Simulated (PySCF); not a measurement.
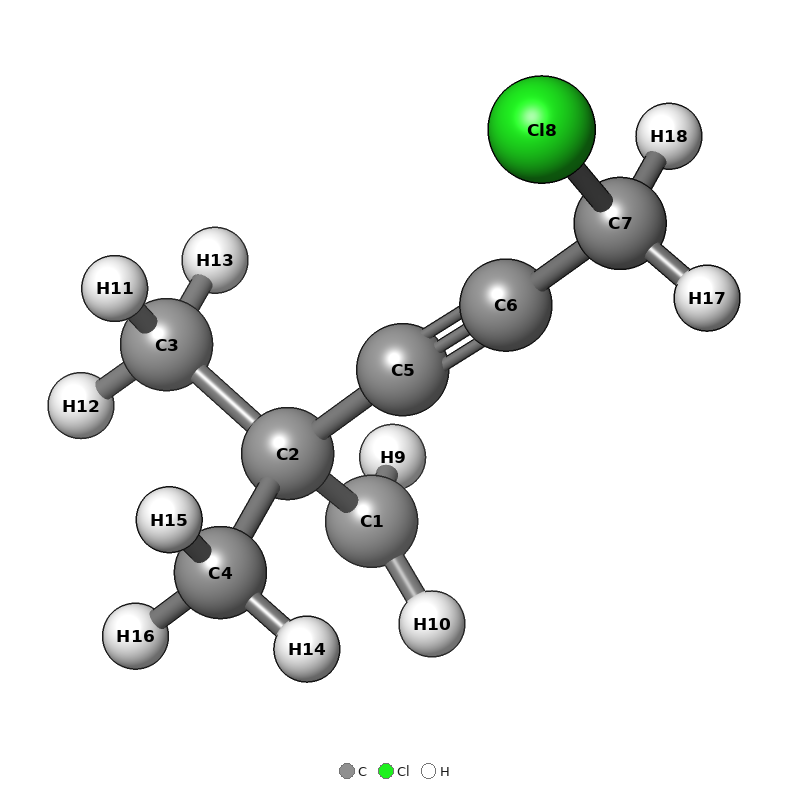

Charge 0, doublet. The geometry was computed by an optimisation with GFN2-xTB. No frequency run is at hand to confirm it as a minimum. Properties computed with UKS B3LYP, pcH-1 on C Cl H, non-relativistic (PySCF 2.14.0).

Give the isotropic hyperfine couplings (Fermi-contact term alone) of C1, C2, C3, C4, C5, C6, C7, Cl8, H9, H10, H11, H12, H13, H14, H15, H16, H17, H18.

```tsv
atom	isotope	a_iso (MHz)
C1	13C	95.0
C2	13C	−24.0
C3	13C	15.3
C4	13C	15.3
C5	13C	83.9
C6	13C	10.2
C7	13C	−2.9
Cl8	35Cl	5.1
H9	1H	−60.0
H10	1H	−60.0
H11	1H	2.1
H12	1H	−1.4
H13	1H	−1.3
H14	1H	−1.3
H15	1H	2.0
H16	1H	−1.4
H17	1H	2.3
H18	1H	2.3
```

Run time: the PySCF run behind this (18 atoms in its input) needed 1.7 min of wall time on one thread of Intel Xeon Platinum 8488C, with a peak memory of 0.99 GiB. The host was shared with other jobs.
